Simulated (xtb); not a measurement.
Geometry relaxation of CH4AlFS (part 1 of 5)

System: CH4AlFS.
Method: GFN2-xTB (xtb 6.7.1).

The geometry: force field.

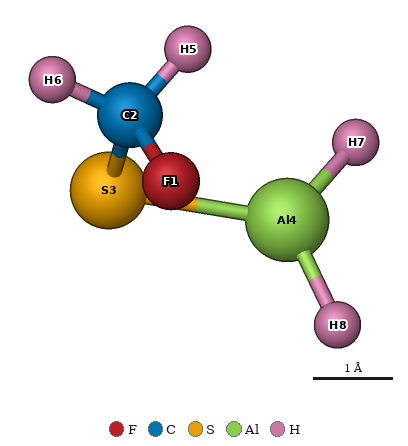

Figure 1. The starting structure (ball-and-stick view, seen at a tilt; atoms are numbered from 1 in the order of the input). Sticks mark near contacts. Bond lengths as drawn: Al–H 1.57 to 1.59 Å, Al–S 2.31 Å, C–F 1.42 Å, C–H 1.13 Å and C–S 1.85 Å.

The input (struc.xyz)
```
8

F      0.558100     0.512300     1.702400
C      0.241400     1.225800     0.510300
S     -1.318000     0.591800    -0.253800
Al    -0.377000    -1.460300    -0.737700
H      1.101500     1.107900    -0.206100
H      0.111200     2.322700     0.733200
H      0.294500    -1.722700    -2.133300
H     -0.519600    -2.634500     0.329200
```

Run as:
```bash
xtb struc.xyz -u 0 --opt --json --gfn 2 | tee struc.out
```

What the program printed
```
* xtb version 6.7.1
   ID    Z sym.   atoms
    1    9 F      1
    2    6 C      2
    3   16 S      3
    4   13 Al     4
    5    1 H      5-8

           -------------------------------------------------
          |                Calculation Setup                |
           -------------------------------------------------

          program call               : xtb struc.xyz -u 0 --opt --json --gfn 2
          coordinate file            : struc.xyz
          omp threads                :                     1

           -------------------------------------------------
          |                 G F N 2 - x T B                 |
           -------------------------------------------------

      * Hamiltonian:
        H0-scaling (s, p, d)           1.850000    2.230000    2.230000
        zeta-weighting                 0.500000
      * Dispersion:
        s8                             2.700000
        a1                             0.520000
        a2                             5.000000
        s9                             5.000000
      * Repulsion:
        kExp                           1.500000    1.000000
        rExp                           1.000000
      * Coulomb:
        alpha                          2.000000
        third order                    shell-resolved
        anisotropic                    true
        a3                             3.000000
        a5                             4.000000
        cn-shift                       1.200000
        cn-exp                         4.000000
        max-rad                        5.000000

          ...................................................
          :                      SETUP                      :
          :.................................................:
          :  # basis functions                  32          :
          :  # atomic orbitals                  30          :
          :  # shells                           14          :
          :  # electrons                        24          :
          :  max. iterations                   250          :
          :  Hamiltonian                  GFN2-xTB          :
          :  restarted?                      false          :
          :  GBSA solvation                  false          :
          :  PC potential                    false          :
          :  electronic temp.          300.0000000     K    :
          :  accuracy                    1.0000000          :
          :  -> integral cutoff          0.2500000E+02      :
          :  -> integral neglect         0.1000000E-07      :
          :  -> SCF convergence          0.1000000E-05 Eh   :
          :  -> wf. convergence          0.1000000E-03 e    :
          :  Broyden damping             0.4000000          :
          :  net charge                          0          :
          :  unpaired electrons                  0          :
          ...................................................

 iter      E             dE          RMSdq      gap      omega  full diag
   1    -13.1688217 -0.131688E+02  0.187E+01    3.88       0.0  T
   2    -13.2718448 -0.103023E+00  0.131E+01    3.45       1.0  T
   3    -13.2583387  0.135061E-01  0.371E+00    3.98       1.0  T
   4    -13.2840415 -0.257028E-01  0.136E+00    4.00       1.0  T
   5    -13.2847254 -0.683891E-03  0.471E-01    4.00       1.0  T
   6    -13.2848903 -0.164861E-03  0.260E-01    3.99       1.0  T
   7    -13.2849113 -0.210517E-04  0.708E-02    3.97       1.0  T
   8    -13.2849097  0.164058E-05  0.538E-02    3.98       1.0  T
   9    -13.2849130 -0.327579E-05  0.171E-02    3.98       2.1  T
  10    -13.2849134 -0.479750E-06  0.328E-03    3.98      10.8  T
  11    -13.2849134 -0.486970E-09  0.102E-03    3.98      34.6  T
  12    -13.2849134 -0.113467E-08  0.115E-04    3.98     308.6  T
  13    -13.2849134  0.120437E-11  0.836E-05    3.98     422.8  T

   *** convergence criteria satisfied after 13 iterations ***

         #    Occupation            Energy/Eh            Energy/eV
      -------------------------------------------------------------
         1        2.0000           -0.8295787             -22.5740
       ...           ...                  ...                  ...
         6        2.0000           -0.5437195             -14.7954
         7        2.0000           -0.5231079             -14.2345
         8        2.0000           -0.4901065             -13.3365
         9        2.0000           -0.4779900             -13.0068
        10        2.0000           -0.4315472             -11.7430
        11        2.0000           -0.4125774             -11.2268
        12        2.0000           -0.4037054             -10.9854 (HOMO)
        13                         -0.2574852              -7.0065 (LUMO)
        14                         -0.2450603              -6.6684
        15                         -0.2182932              -5.9401
        16                         -0.1989523              -5.4138
        17                         -0.1767317              -4.8091
       ...                                ...                  ...
        30                          0.8895513              24.2059
      -------------------------------------------------------------
                  HL-Gap            0.1462202 Eh            3.9789 eV
             Fermi-level           -0.3305953 Eh           -8.9960 eV

 SCC (total)                   0 d,  0 h,  0 min,  0.005 sec
 SCC setup                      ...        0 min,  0.000 sec (  1.371%)
 Dispersion                     ...        0 min,  0.000 sec (  0.565%)
 classical contributions        ...        0 min,  0.000 sec (  0.150%)
 integral evaluation            ...        0 min,  0.001 sec ( 13.360%)
 iterations                     ...        0 min,  0.003 sec ( 60.750%)
 molecular gradient             ...        0 min,  0.001 sec ( 22.199%)
 printout                       ...        0 min,  0.000 sec (  1.333%)

         :::::::::::::::::::::::::::::::::::::::::::::::::::::
         ::                     SUMMARY                     ::
         :::::::::::::::::::::::::::::::::::::::::::::::::::::
         :: total energy             -13.233569126383 Eh    ::
         :: gradient norm              0.057025614759 Eh/a0 ::
         :: HOMO-LUMO gap              3.978853013739 eV    ::
         ::.................................................::
         :: SCC energy               -13.284911154380 Eh    ::
         :: -> isotropic ES            0.042029488011 Eh    ::
         :: -> anisotropic ES          0.004509666501 Eh    ::
         :: -> anisotropic XC         -0.006597635458 Eh    ::
         :: -> dispersion             -0.004293449717 Eh    ::
         :: repulsion energy           0.051342027996 Eh    ::
         :: add. restraining           0.000000000000 Eh    ::
         :: total charge               0.000000000000 e     ::
         :::::::::::::::::::::::::::::::::::::::::::::::::::::

      -----------------------------------------------------------
     |                   =====================                   |
     |                        A N C O P T                        |
     |                   =====================                   |
     |               Approximate Normal Coordinate               |
     |                Rational Function Optimizer                |
      -----------------------------------------------------------

          ...................................................
          :                      SETUP                      :
          :.................................................:
          :   optimization level            normal          :
          :   max. optcycles                   200          :
          :   ANC micro-cycles                  20          :
          :   degrees of freedom                18          :
          :.................................................:
          :   RF solver                   davidson          :
          :   write xtbopt.log                true          :
          :   linear?                        false          :
          :   energy convergence         0.5000000E-05 Eh   :
          :   grad. convergence          0.1000000E-02 Eh/α :
          :   maximum RF displ.          1.0000000          :
          :   Hlow (freq-cutoff)         0.1000000E-01      :
          :   Hmax (freq-cutoff)         5.0000000          :
          :   S6 in model hess.         20.0000000          :
          ...................................................

generating ANC from exact Hessian ...
Using Lindh-Hessian (1995)
 Shifting diagonal of input Hessian by    9.8144978725919901E-003
 Lowest  eigenvalues of input Hessian
    0.000000    0.000000    0.000000    0.000000    0.000000    0.000000
    0.010000    0.010051    0.010917    0.011410    0.012504    0.017152
    0.043468    0.060181    0.096507    0.100460    0.105545    0.116812
 Highest eigenvalues
    0.256328    0.382682    0.396221    0.910735    0.955503    1.243793

........................................................................
.............................. CYCLE    1 ..............................
........................................................................

 iter      E             dE          RMSdq      gap      omega  full diag
   1    -13.2849134 -0.132849E+02  0.123E-05    3.98       0.0  T
   2    -13.2849134 -0.355271E-14  0.863E-06    3.98    4095.9  T
   3    -13.2849134  0.177636E-14  0.318E-06    3.98   11114.6  T
     SCC iter.                  ...        0 min,  0.001 sec
     gradient                   ...        0 min,  0.001 sec
 * total energy  :   -13.2335691 Eh     change       -0.3277378E-11 Eh
   gradient norm :     0.0570256 Eh/α   predicted     0.0000000E+00 (-100.00%)
   displ. norm   :     0.4017094 α      lambda       -0.1462069E-01
   maximum displ.:     0.2057678 α      in ANC's #10, #7, #2, ...

........................................................................
.............................. CYCLE    2 ..............................
........................................................................

 iter      E             dE          RMSdq      gap      omega  full diag
   1    -13.3073085 -0.133073E+02  0.172E+00    4.26       0.0  T
   2    -13.3087622 -0.145373E-02  0.114E+00    4.16       1.0  T
   3    -13.3088338 -0.715700E-04  0.686E-01    4.15       1.0  T
   4    -13.3088086  0.252126E-04  0.357E-01    4.18       1.0  T
   5    -13.3088703 -0.617474E-04  0.709E-02    4.17       1.0  T
   6    -13.3088719 -0.158577E-05  0.249E-02    4.17       1.4  T
   7    -13.3088722 -0.342582E-06  0.138E-02    4.17       2.6  T
   8    -13.3088723 -0.256635E-07  0.270E-03    4.17      13.1  T
   9    -13.3088723 -0.138271E-08  0.132E-03    4.17      26.9  T
  10    -13.3088723 -0.373824E-09  0.204E-04    4.17     173.5  T
  11    -13.3088723 -0.499334E-11  0.520E-05    4.17     679.8  T
     SCC iter.                  ...        0 min,  0.002 sec
     gradient                   ...        0 min,  0.001 sec
 * total energy  :   -13.2397965 Eh     change       -0.6227327E-02 Eh
   gradient norm :     0.0398527 Eh/α   predicted    -0.8490022E-02 (  36.33%)
   displ. norm   :     0.3338796 α      lambda       -0.6015900E-02
   maximum displ.:     0.1973728 α      in ANC's #4, #5, #2, ...

........................................................................
.............................. CYCLE    3 ..............................
........................................................................

 iter      E             dE          RMSdq      gap      omega  full diag
   1    -13.3140776 -0.133141E+02  0.179E+00    4.41       0.0  T
   2    -13.3156715 -0.159396E-02  0.112E+00    4.42       1.0  T
   3    -13.3157063 -0.347761E-04  0.637E-01    4.34       1.0  T
   4    -13.3157101 -0.380998E-05  0.995E-02    4.30       1.0  T
   5    -13.3157122 -0.207500E-05  0.427E-02    4.30       1.0  T
   6    -13.3157129 -0.665568E-06  0.934E-03    4.31       3.8  T
   7    -13.3157129 -0.262800E-07  0.405E-03    4.31       8.7  T
   8    -13.3157129 -0.835543E-08  0.160E-03    4.31      22.1  T
   9    -13.3157129 -0.171662E-08  0.550E-04    4.31      64.3  T
  10    -13.3157129 -0.322622E-10  0.191E-04    4.31     184.8  T
     SCC iter.                  ...        0 min,  0.002 sec
     gradient                   ...        0 min,  0.001 sec
 * total energy  :   -13.2416849 Eh     change       -0.1888408E-02 Eh
   gradient norm :     0.0133337 Eh/α   predicted    -0.3343261E-02 (  77.04%)
   displ. norm   :     0.3514513 α      lambda       -0.2690065E-02
   maximum displ.:     0.2094059 α      in ANC's #3, #2, #1, ...

........................................................................
.............................. CYCLE    4 ..............................
........................................................................

 iter      E             dE          RMSdq      gap      omega  full diag
   1    -13.3094277 -0.133094E+02  0.209E+00    4.29       0.0  T
   2    -13.3110483 -0.162059E-02  0.142E+00    3.98       1.0  T
   3    -13.3110737 -0.253450E-04  0.833E-01    3.94       1.0  T
   4    -13.3110762 -0.253360E-05  0.839E-02    3.93       1.0  T
   5    -13.3110794 -0.322781E-05  0.491E-02    3.94       1.0  T
   6    -13.3110800 -0.562120E-06  0.143E-02    3.95       2.5  T
   7    -13.3110800  0.211162E-08  0.694E-03    3.94       5.1  T
   8    -13.3110800 -0.335455E-07  0.134E-03    3.94      26.5  T
   9    -13.3110800 -0.361888E-09  0.615E-04    3.94      57.5  T
  10    -13.3110800 -0.660556E-10  0.219E-04    3.94     161.2  T
     SCC iter.                  ...        0 min,  0.002 sec
     gradient                   ...        0 min,  0.001 sec
 * total energy  :   -13.2418527 Eh     change       -0.1678489E-03 Eh
   gradient norm :     0.0220666 Eh/α   predicted    -0.1511172E-02 ( 800.32%)
   displ. norm   :     0.2589355 α      lambda       -0.2823257E-02
   maximum displ.:     0.1782709 α      in ANC's #4, #3, #1, ...

........................................................................
.............................. CYCLE    5 ..............................
........................................................................
```

The xtb run behind this (8 atoms in its input) took 0.11 s of wall time on one thread of Arm Neoverse V1. The host was shared with other jobs, which can slow a run.
